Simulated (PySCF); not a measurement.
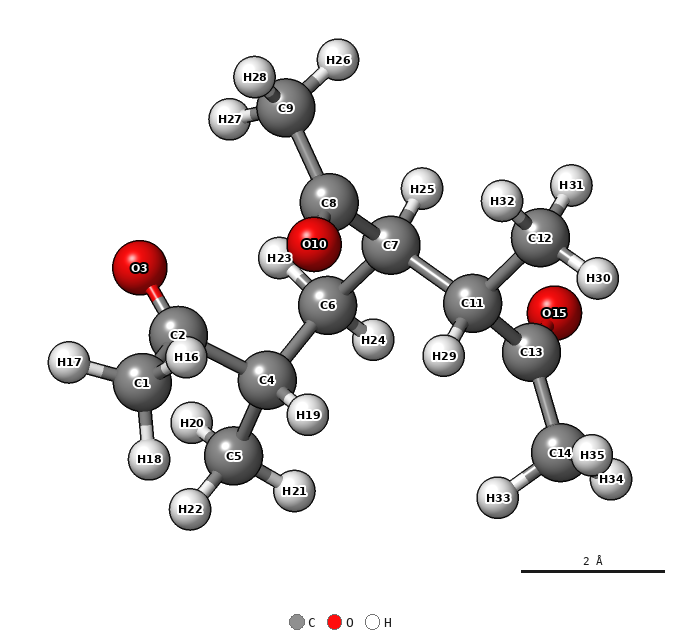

*The structure (ball-and-stick view, seen at a tilt; atoms are numbered from 1 in the order of the input).*

Run report: C$_{12}$H$_{20}$O$_{3}$, NMR shielding calculation

System: C$_{12}$H$_{20}$O$_{3}$, SMILES CC(=O)[C@@H](C)[C@@H](C[C@H](C)C(C)=O)C(C)=O.
Method: GIAO CAM-B3LYP/6-31G* NMR shielding, non-relativistic, gas phase (PySCF 2.14.0).

The geometry comes from this level: GFN2-xTB. Figures and captions count atoms from 1; the log counts them from 0 in places.

## Input file
```
{"job": {"xc": "CAM-B3LYP", "basis": "6-31G*", "kind": "nmr", "pop": false}, "charge": 0, "multiplicity": 1}
C      3.319628     0.077565     0.637858
C      2.393448    -0.561076    -0.355799
O      2.510631    -1.704531    -0.722280
C      1.293626     0.348644    -0.893162
C      1.849633     1.028470    -2.150411
C      0.040655    -0.458921    -1.243409
C     -0.853595    -0.806905    -0.035728
C      0.001004    -1.485246     1.024659
C      0.105892    -2.977247     0.912576
O      0.586197    -0.850905     1.870942
C     -1.552835     0.430385     0.554144
C     -2.560222     0.006023     1.631132
C     -2.337181     1.181967    -0.510327
C     -2.228226     2.682193    -0.427085
O     -3.011697     0.620255    -1.335701
H      2.804917     0.077979     1.598515
H      4.235288    -0.499885     0.731839
H      3.543247     1.106035     0.368361
H      1.069389     1.111958    -0.145162
H      2.100493     0.278779    -2.897336
H      1.107779     1.702661    -2.573022
H      2.746094     1.600385    -1.921609
H      0.364839    -1.387244    -1.719555
H     -0.563673     0.090682    -1.966688
H     -1.623302    -1.496293    -0.391905
H     -0.867853    -3.429523     0.746865
H      0.742036    -3.202847     0.057222
H      0.569241    -3.390229     1.804792
H     -0.810259     1.085895     1.013918
H     -3.047441     0.876823     2.064880
H     -3.324085    -0.636043     1.197454
H     -2.051750    -0.534296     2.425694
H     -1.213354     2.977638    -0.688480
H     -2.926960     3.153898    -1.112890
H     -2.423036     3.015507     0.589483
```

The first line tells a small driver script what to run in PySCF; the rest is the geometry in Å.

Run on 1 CPU thread, shared host.

Command:
```bash
OMP_NUM_THREADS=1 python <driver script> task.json out
```

## What the program printed
```
coarse grid: 28696 points
cycle   1  E = -694.3505664146  dE =  2.620e+00  |g| = 1.378e+00  |ddm| = 5.378e+00
cycle   2  E = -693.7832105013  dE =  5.674e-01  |g| = 2.279e+00  |ddm| = 3.134e+00
cycle   3  E = -694.7417078897  dE = -9.585e-01  |g| = 1.473e-01  |ddm| = 2.096e+00
cycle   4  E = -694.7465625720  dE = -4.855e-03  |g| = 6.880e-02  |ddm| = 2.029e-01
cycle   5  E = -694.7476232865  dE = -1.061e-03  |g| = 2.207e-02  |ddm| = 7.973e-02
cycle   6  E = -694.7477070657  dE = -8.378e-05  |g| = 9.248e-03  |ddm| = 2.320e-02
cycle   7  E = -694.7477251882  dE = -1.812e-05  |g| = 2.278e-03  |ddm| = 1.155e-02
cycle   8  E = -694.7477264919  dE = -1.304e-06  |g| = 8.373e-04  |ddm| = 4.544e-03
final grid: 275560 points
cycle   9  E = -694.6297879855  dE = -6.124e-05  |g| = 6.249e-03  |ddm| = 3.334e-02
cycle  10  E = -694.6297905888  dE = -2.603e-06  |g| = 5.767e-03  |ddm| = 1.163e-02
cycle  11  E = -694.6297982291  dE = -7.640e-06  |g| = 1.407e-03  |ddm| = 5.308e-03
cycle  12  E = -694.6297985776  dE = -3.485e-07  |g| = 2.831e-04  |ddm| = 1.258e-03
cycle  13  E = -694.6297985939  dE = -1.626e-08  |g| = 6.821e-05  |ddm| = 3.340e-04
cycle  14  E = -694.6297985949  dE = -1.030e-09  |g| = 2.704e-05  |ddm| = 8.822e-05
cycle  15  E = -694.6297985951  dE = -1.544e-10  |g| = 1.161e-05  |ddm| = 3.257e-05
```

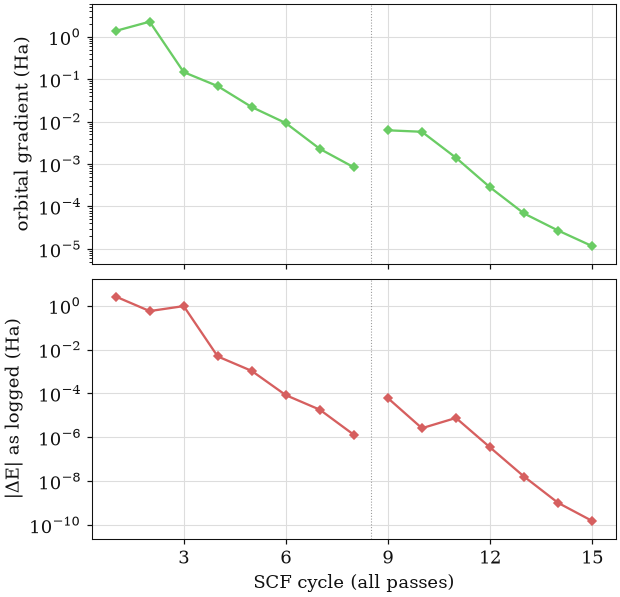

*Convergence of the self-consistent field: orbital gradient and size of the energy change against the SCF cycle. The dotted line marks the change from a coarse to the final integration grid.*

The first 8 cycles use a coarse grid, the final grid takes over at cycle 9, and the field converges after 15 cycles in all.

```
converged SCF energy = -694.6297985951

GIAO shielding tensors (ppm)
atom      isotropic    diamagn.    paramagn.     s11        s22        s33       span
  0 C      166.427     255.564     -89.137    146.823    153.611    198.846     52.023
  1 C       -9.216     248.153    -257.369    -81.304    -64.276    117.932    199.236
  2 O     -227.311     403.501    -630.813   -741.404   -328.853    388.322   1129.726
  3 C      153.676     253.460     -99.784    138.868    147.544    174.615     35.746
  4 C      175.259     247.898     -72.639    162.283    169.530    193.964     31.682
  5 C      162.641     251.342     -88.700    148.804    157.102    182.017     33.213
  6 C      142.072     250.749    -108.677    125.443    138.961    161.812     36.368
  7 C      -12.594     249.613    -262.207    -78.856    -77.945    119.018    197.873
  8 C      163.792     256.626     -92.834    140.568    150.727    200.082     59.515
  9 O     -251.675     406.922    -658.598   -797.807   -335.948    378.729   1176.537
 10 C      149.454     252.939    -103.484    131.837    143.200    173.325     41.488
 11 C      176.505     248.551     -72.047    164.023    171.090    194.402     30.379
 12 C       -8.583     248.224    -256.807    -83.761    -58.136    116.146    199.907
 13 C      164.410     254.878     -90.467    143.583    151.372    198.277     54.694
 14 O     -258.028     401.996    -660.023   -807.827   -347.587    381.331   1189.158
 15 H       29.977      32.495      -2.518     26.237     30.709     32.985      6.748
 16 H       30.902      28.996       1.907     27.384     28.928     36.396      9.013
 17 H       30.353      32.171      -1.818     26.768     31.144     33.149      6.381
 18 H       29.667      38.985      -9.318     25.703     31.123     32.176      6.473
 19 H       31.670      31.096       0.574     27.581     30.174     37.254      9.672
 20 H       31.598      31.991      -0.394     27.378     30.460     36.954      9.576
 21 H       31.316      30.870       0.446     26.580     30.006     37.362     10.782
 22 H       29.704      36.380      -6.676     26.358     28.884     33.872      7.514
 23 H       31.108      37.161      -6.053     27.090     32.254     33.981      6.891
 24 H       29.373      37.209      -7.837     25.475     29.901     32.741      7.266
 25 H       30.505      32.460      -1.955     26.834     30.943     33.739      6.905
 26 H       29.665      32.901      -3.236     26.144     30.817     32.034      5.890
 27 H       30.830      30.372       0.459     27.461     29.213     35.817      8.356
 28 H       29.089      38.458      -9.369     25.643     30.378     31.247      5.604
 29 H       31.441      30.735       0.706     26.699     29.866     37.759     11.060
 30 H       31.695      31.681       0.014     27.941     30.075     37.069      9.127
 31 H       31.416      31.558      -0.143     26.961     31.526     35.760      8.799
 32 H       30.484      33.550      -3.066     27.203     31.715     32.534      5.331
 33 H       30.729      29.099       1.630     27.457     28.578     36.153      8.696
 34 H       30.036      31.276      -1.240     26.723     30.438     32.948      6.226
```

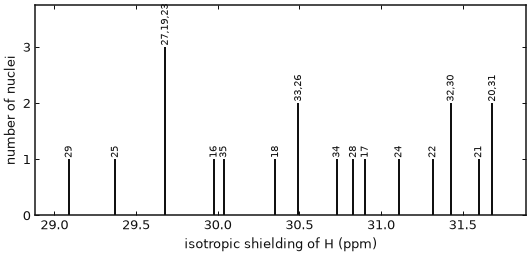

*Isotropic shieldings of the hydrogen nuclei in this fixed geometry, labelled by atom number; shielding grows to the right, so chemical shift grows to the left.*

The least shielded is H29 (29.1 ppm), the most shielded H31 (31.7 ppm).

## Summary

```json
{"quantity": "outcome", "value": "converged"}
{"quantity": "total energy", "value": "−694.629799 hartree"}
{"quantity": "HOMO", "value": "−8.28 eV"}
{"quantity": "LUMO", "value": "0.93 eV"}
{"quantity": "dipole moment", "value": "2.30 D"}
{"quantity": "isotropic shielding, C", "value": "−12.6 to 176.5 ppm"}
{"quantity": "isotropic shielding, O", "value": "−258.0 to −227.3 ppm"}
{"quantity": "isotropic shielding, H", "value": "29.1 to 31.7 ppm"}
{"quantity": "wall time", "value": "2.6 min"}
{"quantity": "peak memory", "value": "1.7 GiB"}
```

Hardware: one thread of Arm Neoverse V1. The machine was shared with other jobs.
